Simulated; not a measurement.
# Calculations on SiH2SClF3

**1. Relaxation**

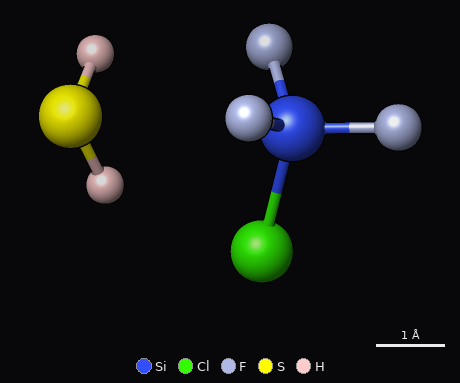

This is the input geometry for a relaxation of SiH2SClF3. Style: ball-and-stick. Shown at a tilt.

The run was meant to prepare an end point of a later path (reaction) calculation, from a guessed geometry; whether the relaxed structure still is that end point isn't judged here.

All numbers below come from RKS PBE0-D4/def2-SVP.

Input file:
```yaml
crystal:
  periodic: [false, false, false]
  atoms:
    - { symbol: Si, position_ang: [0.232164, 0.069028, -0.024843] }
    - { symbol: Cl, position_ang: [0.326803, 0.023853, 2.062186] }
    - { symbol: F, position_ang: [1.732249, -0.079469, -0.542836] }
    - { symbol: F, position_ang: [-0.313469, 1.45244, -0.578599] }
    - { symbol: F, position_ang: [-0.570346, -1.184073, -0.593298] }
    - { symbol: S, position_ang: [-2.990852, 0.166475, 0.934675] }
    - { symbol: H, position_ang: [-3.020783, -1.066408, 0.393905] }
    - { symbol: H, position_ang: [-2.232765, -0.254645, 2.00451] }
basis:
  gaussian: { orbitals: def2-SVP }
hamiltonian:
  xc: pbe0
  dispersion: d4
relax:
  f_tol: 0.03
  max_steps: 50
output:
  orbitals: {}
```

Run as
```bash
dft run input.yaml --threads 2 --pin off --max-ram 3072MiB --backend cpu --events-out ev --progress --plain --runs-dir out
```

Predict the outcome.

Answer. H8 moves most after the best rigid fit: 0.58 Å. By element the largest moves are H 0.58 Å, Cl 0.26 Å, F 0.18 Å, S 0.16 Å, Si 0.16 Å. Among the contacts that change: Si1–Cl2 2.090 → 2.013 Å, S6–H8 1.377 → 1.349 Å. Bond angles that change, for instance: F4–Si1–F5 112.8° → 110.1°, Cl2–Si1–F3 106.3° → 108.9°. The energy falls by 0.118 eV in 9 accepted moves (11 points after the start). Largest force component: 1.2 eV/Å at the start, 0.014 eV/Å at the end. The line search rejected the trial steps at points 6, 10 of the run, counted from 0. Cost: 39 s on 2 threads of Arm Neoverse V1 (shared host), peak memory 0.24 GiB.

Final geometry:

```xyz
8

Si    0.3854    0.0794   -0.0480
Cl    0.5478    0.1032    1.9587
F     1.8390   -0.0888   -0.6813
F    -0.2281    1.4320   -0.6131
F    -0.4842   -1.1636   -0.5406
S    -3.1208    0.1687    1.0255
H    -3.0108   -0.9999    0.3600
H    -2.7654   -0.4038    2.1945
```

The end point in the same view:

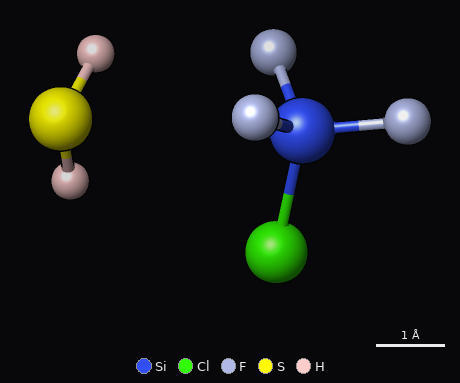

Limits of the set-up: the start holds two separate molecules, 2.6 Å apart at their closest, whose relative position is a soft coordinate.

**2. Relaxation**

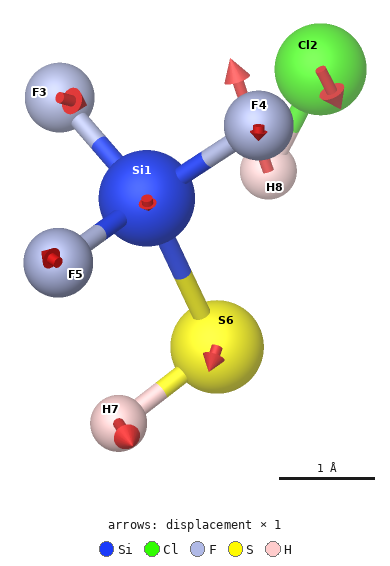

A relaxation of SiH₂SClF₃. The starting structure is drawn; red arrows show the displacements, at their true length. The two geometries are superimposed by the best rigid fit.

Style: ball-and-stick. Shown from a free direction.

The run was meant to prepare an end point of a later path (reaction) calculation, from a guessed geometry; whether the relaxed structure still is that end point isn't judged here.

The calculation used RKS PBE0-D4/def2-SVP. (no spin polarisation; force threshold 0.03 eV/Å; at most 50 steps)

Which element moves most?

Answer. Hydrogen: up to 1.30 Å, against 0.55 Å for chlorine.

Describe the change and its energy.

Answer. After 21 accepted moves (26 points after the start) the energy has fallen by 0.117 eV. The largest force component goes from 0.89 to 0.028 eV/Å. The line search rejected the trial steps at points 7, 10, 15, 21, 24 of the run, counted from 0. H8 moves most after the best rigid fit: 1.30 Å. Largest moves by element: H 1.30 Å, Cl 0.55 Å, F 0.44 Å, S 0.29 Å, Si 0.18 Å. Near-neighbour distances that change, for instance: Si1–S6 2.142 → 2.094 Å, Cl2–H8 1.333 → 1.290 Å, Si1–F3 1.596 → 1.609 Å. Among the angles between lasting bonds that change: F3–Si1–F4 109.2° → 106.2°, F4–Si1–S6 111.8° → 114.3°. Among other motions, groups turn about Si1–S6 by about 25°. The run took 87 s on 2 threads of Arm Neoverse V1, on a shared host, peak memory 0.24 GiB.

Limits of the set-up: the start holds two separate molecules, 2.6 Å apart at their closest, whose relative position is a soft coordinate.

**3. Path**

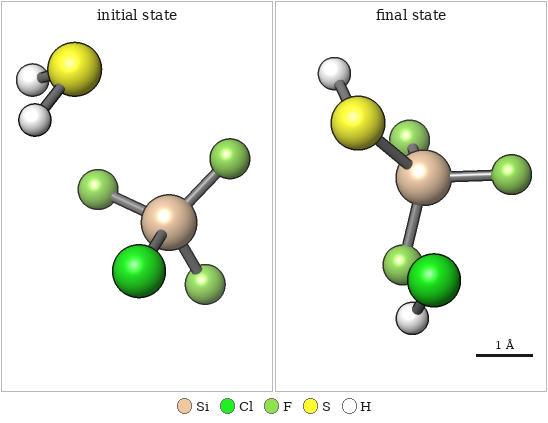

The two relaxed end points of a path for SiH2SClF3, made up at the start of SiClF3 and H₂S. A ball-and-stick model, seen from a free direction.

Level of theory: RKS PBE0-D4/def2-SVP.

Set-up: 7 movable images; climbing image; force threshold 0.05 eV/Å; iteration limit 60.

Start:
```xyz
8

Si    0.3862    0.0781   -0.0468
Cl    0.5466    0.1008    1.9601
F     1.8401   -0.0917   -0.6787
F    -0.2251    1.4316   -0.6119
F    -0.4846   -1.1637   -0.5407
S    -3.1209    0.1713    1.0235
H    -3.0118   -0.9971    0.3576
H    -2.7674   -0.4021    2.1926
```

End:
```xyz
8

Si   -0.6773   -0.1385   -0.2975
Cl   -0.4831    0.8841    2.9914
F     0.4548   -0.8722    0.5791
F    -0.1873    1.3694   -0.4845
F    -0.6650   -0.8326   -1.7415
S    -2.5901   -0.3269    0.5331
H    -3.0387   -0.9060   -0.6052
H     0.3498   -0.0501    2.6806
```

What barrier does the band find between them, and by what path?

The energy climbs by 1.41 eV to image 3 and then falls by 1.09 eV, so the end point sits at +0.31 eV. Breaking: S6–H8 (1.35 → 1.55 at the top → 3.65 Å), Si1–Cl2 (2.01 → 2.39 at the top → 3.45 Å). Forming: Cl2–H8 (3.36 → 1.65 at the top → 1.29 Å), Si1–S6 (3.67 → 2.29 at the top → 2.09 Å). The band converged in 33 iterations, with a climbing image at the top. At the top, the vibrational analysis gives one imaginary mode (589i cm⁻¹), as a transition state must have.

Energies of the converged images:

```csv
image,path (Å),E (eV)
0,0.00,0.000
1,1.36,0.065
2,2.72,0.611
3,4.08,1.406
4,5.00,0.527
5,5.92,0.367
6,6.84,0.374
7,7.76,0.347
8,8.68,0.313
```

The geometry at the top of the path:

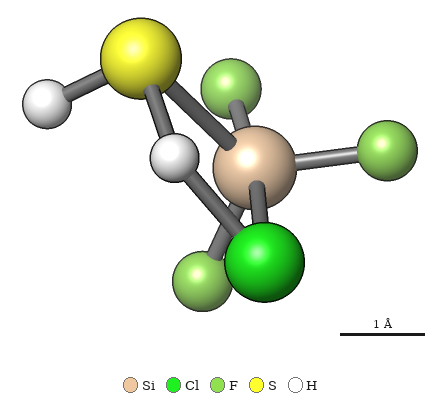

Limits of the set-up: the start holds two separate molecules, 2.7 Å apart at their closest, whose relative position is a soft coordinate.

Cost: 11 min on 2 threads of Arm Neoverse V1, with other jobs on the host, peak memory 0.26 GiB.
